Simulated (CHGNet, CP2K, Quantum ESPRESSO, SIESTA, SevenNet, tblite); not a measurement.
**How strongly do the parts of WS2 on Pt(111) (57 atoms) bind? Programs compared**

Aim: the interaction energy between the parts of WS2 on Pt(111) (57 atoms) at a plane-wave level, and what other programs and methods make of it.

The results are calculated values.

### 1. Set-up

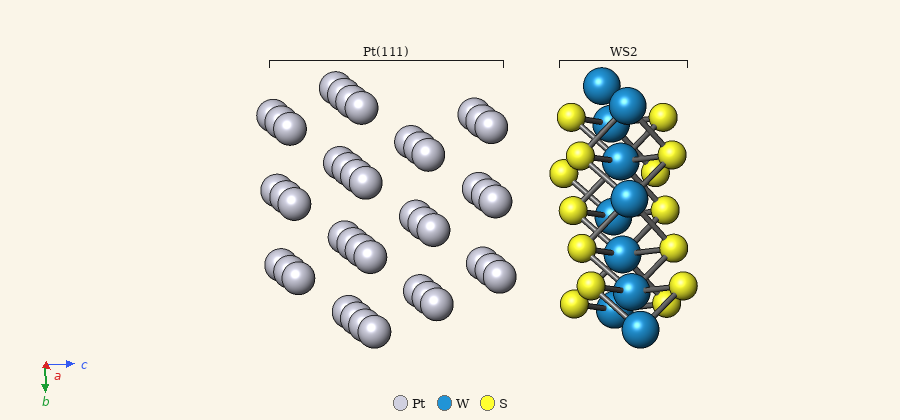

The cell (platinum light grey, tungsten blue, sulfur yellow). Bonds to atoms that aren't drawn are left out. Some periodic images of atoms are drawn too.

The cell holds 57 atoms (36 Pt, 7 W and 14 S), with edges of 8.41, 8.41 and 27.97 Å. Recipe: 1 layer(s) of WS2 at its own lattice constant on a slab of Pt(111) strained in the plane by up to 0.1 % to a common cell of 61 Å^2; gaps of 2.95 Å as starting values, 15 Å of vacuum, lowest layers held; not relaxed, displaced by a Gaussian of 0.01 Å. Lattice constants are starting values near those of PBE. Regions: Pt(111), 36 atoms; WS2, 21 atoms.

### 2. The reference input

Quantum ESPRESSO 7.5: Kohn-Sham DFT, PBE+D3(BJ), SSSP efficiency 1.3.0 pseudopotentials, plane waves. Its input, pw.in, for the unchanged cell:

```
&control
  calculation = 'scf'
  pseudo_dir = './pseudo'
  outdir = './tmp'
  disk_io = 'none'
  tprnfor = .true.
/
&system
  ibrav = 0
  nat = 57
  ntyp = 3
  ecutwfc = 45
  ecutrho = 360
  nosym = .true.
  occupations = 'smearing'
  smearing = 'fd'
  degauss = 0.003675
  vdw_corr = 'dft-d3'
  dftd3_version = 4
  dftd3_threebody = .false.
/
&electrons
  conv_thr = 2.9e-07
  electron_maxstep = 100
  mixing_beta = 0.2
  mixing_mode = 'local-TF'
  diagonalization = 'david'
/
ATOMIC_SPECIES
Pt 195.084 Pt.upf
W 183.840 W.upf
S 32.060 S.upf
CELL_PARAMETERS angstrom
8.41349 -0.00000 0.00000
4.20674 7.28630 0.00000
0.00000 0.00000 27.96624
ATOMIC_POSITIONS crystal
Pt 0.44679 0.11027 0.26799
Pt 0.66480 0.00119 0.34932
Pt 0.55815 0.22118 0.43221
Pt 0.44314 0.11312 0.51332
[... 51 atom lines left out ...]
S 0.95150 0.81088 0.73190
S 0.95629 0.80692 0.61931
K_POINTS gamma
```

```console
$ OMP_NUM_THREADS=1 mpirun -np 4 pw.x -in pw.in > output.txt
```

Elapsed: 19 min, on 4 MPI ranks of Arm Neoverse V2, shared host; peak memory 5.4 GiB.

It converged with an r.m.s. force component of 0.43 eV/Å.

### 3. Levels of theory

Every level solves the same cells as single points, and levels with atom-centred bases add cells with ghost atoms. CPU time is summed over a level's finished runs, on a host shared with the other runs, so it is rough; the force column is the median over cells of the r.m.s. difference of force components from the reference.

| level | basis or training data | k-points | runs finished | CPU time | peak memory (GiB) | force difference (meV/Å) |
| --- | --- | --- | --- | --- | --- | --- |
| QE, PBE+D3(BJ) | plane waves, SSSP efficiency, 45/360 Ry | Γ | 7 of 7 | 7.6 h | 5.4 | reference |
| CP2K double zeta, PBE+D3(BJ) | DZVP-MOLOPT-SR, GTH-PBE potentials, 600 Ry | Γ | 9 of 9 | - | - | 38 |
| tblite GFN1-xTB | tight binding with its own dispersion term | Γ | 7 of 7 | - | - | 583 |
| CHGNet r2SCAN | trained on r2SCAN plane-wave data | - | 7 of 7 | - | - | 343 |
| SevenNet 0 | trained on PBE(+U) plane-wave data | - | 7 of 7 | - | - | 440 |

The reference's own r.m.s. force component runs from 226 to 560 meV/Å over these cells.

### 4. Interaction energy

Whole cell less its two parts, each frozen at its place in the whole and solved in the same cell at the same level, so that each level's energy zero cancels. The face is 61.30 Å²; the nearest atoms of the two parts stand 3.00 Å apart. Counterpoise: each part solved again with the other's basis functions left in place, without its atoms.

```
                       level  interaction (eV)  per area (meV/Å²)  with counterpoise (meV/Å²)  pairwise dispersion term (meV/Å²)  the rest (meV/Å²)  net force on the upper part, outwards (eV/Å)
              QE, PBE+D3(BJ)            -4.896              -79.9                           -                              -58.3              -21.5                                         -3.26
CP2K double zeta, PBE+D3(BJ)            -5.176              -84.4                       -78.6                              -57.8              -26.6                                         -3.29
             tblite GFN1-xTB            -5.326              -86.9                           -                                  -                  -                                         -0.11
               CHGNet r2SCAN            -1.037              -16.9                           -                                  -                  -                                         -0.90
                  SevenNet 0            -1.486              -24.2                           -                                  -                  -                                         -1.42
```

The rest is the uncorrected interaction less the dispersion term. Worked for the reference: -122972.5777 eV for the whole, less -103196.3432 and -19771.3384 eV for the parts, leaves -4.8961 eV; over 61.30 Å² that is -79.9 meV/Å², or -1.28 J/m².

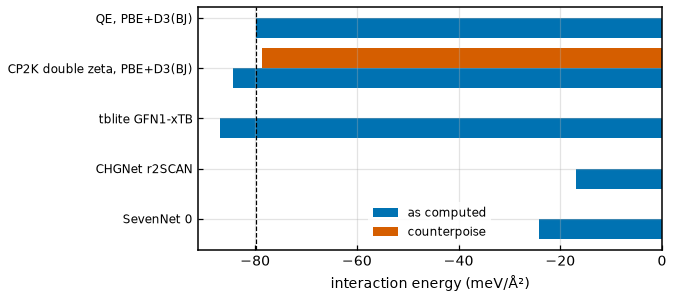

Interaction energy per area by level; the dashed line is the plane-wave reference.

### 5. Moving the upper part

The upper part is moved rigidly along the normal; energies are in meV/Å², less that of the unmoved cell at the same level, with no counterpoise.

```csv
level,-0.3 Å,+0.4 Å,+1.2 Å,+3 Å
"QE, PBE+D3(BJ)",-14.54,20.85,48.50,69.73
"CP2K double zeta, PBE+D3(BJ)",-14.34,21.42,50.81,74.73
tblite GFN1-xTB,5.45,5.82,25.50,47.02
CHGNet r2SCAN,-3.56,5.16,9.94,16.92
SevenNet 0,-5.40,8.80,20.84,24.24
```

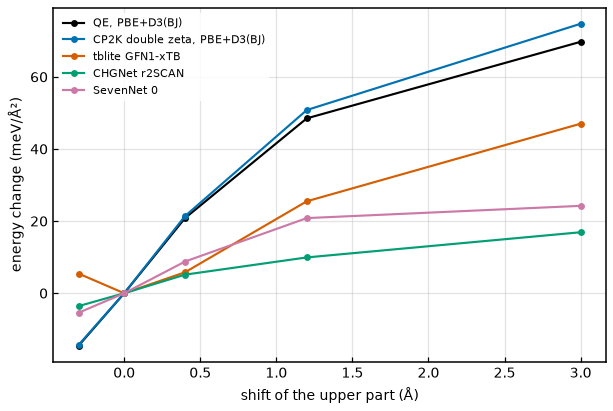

Energy against the shift of the upper part.

### 6. Outcome

With plane waves (PBE+D3(BJ)) the parts bind by 79.9 meV/Å² at this geometry: the dispersion term gives -58.3 and the rest -21.5 meV/Å². The reference's net force on the upper part is 3.3 eV/Å towards the lower one, so its minimum lies at another spacing. CP2K double zeta, PBE+D3(BJ) gives -84.4 meV/Å²; counterpoise takes 5.8 off the binding and leaves -78.6, closer to the reference, which lies between the two.

CP2K double zeta, PBE+D3(BJ) shares the reference's dispersion term within 1 meV/Å², so agreement with it tests only the rest. The learned potentials give -16.9 (CHGNet r2SCAN) and -24.2 (SevenNet 0) meV/Å². They carry no dispersion term, so the fair yardstick is the reference without it, -21.5 meV/Å² (a potential trained on r2SCAN data answers to another functional). tblite GFN1-xTB gives -86.9 meV/Å², 1.1 times the reference. Among the positions run, the reference is lowest at -0.3 Å, an end of the range; tblite GFN1-xTB at the unmoved cell.

**Limits.** The parts are frozen, so their deformation isn't counted. Without counterpoise, atom-centred bases tend to overbind, since each part borrows the other's functions; counterpoise can overcorrect a small basis. The parts also feel their periodic images across the vacuum, and no dipole correction is made. No level relaxed the geometry, so these aren't equilibrium binding energies. The reference samples only Γ, in a cell whose shortest periodic width is 7 Å. Spin–orbit coupling is left out, which matters for the levels of the heavy elements. The reference isn't exact: its cutoffs and mesh weren't converged further here. The learned potentials mimic data converged in k, so the sampling error of the reference's coarse mesh counts against them here, while programs on the same mesh share it. CP2K warns in some runs that its smearing reaches the highest orbitals computed, so too few empty orbitals were added. The reference has no spin polarisation, so local moments can't form. Where levels are smeared, the DFT runs use Fermi–Dirac occupations at 580 K (0.05 eV), and energies are free energies.

[Logs are printed without paths, hosts, clocks, repeated set-up lines and the standing remarks that a program may print on its own settings, such as how far it seeks lower states.]

[Hosts, paths, dates, database ids (printed as entryN), source tags and the programs' standing remarks are cut or masked in the printed files.]
